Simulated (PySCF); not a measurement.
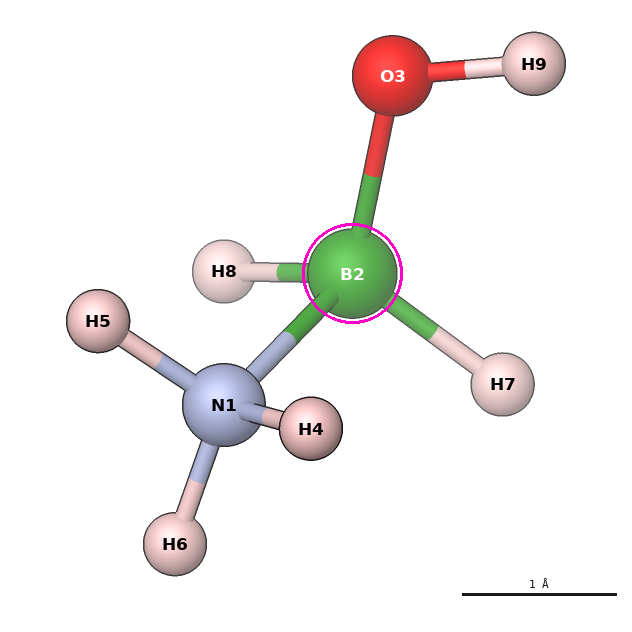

Orthographic view. Atoms fade into the background with distance from the viewer. Computed geometry: PBE0-D3(BJ)/def2-SVP optimisation. No frequency run is at hand to confirm it as a minimum.

**Which atoms are bonded to the circled atom?**

The circled atom is B2; it is bonded to N1, O3, H7, H8.

**Which atom is farthest from the viewer?**

H8, 1.5 Å behind the mean position.

**Which two atoms are farthest apart in space?**

H6 and H9, 3.90 Å.

**Which atom is nearest the viewer?**

H4, 1.4 Å in front of the mean position.

Timing: the PBE0-D3(BJ)/def2-SVP geometry optimisation behind this (9 atoms in its input) took 13 s on one thread of Arm Neoverse V1, with a peak memory of 0.32 GiB. The host was shared with other jobs, which can slow a run.
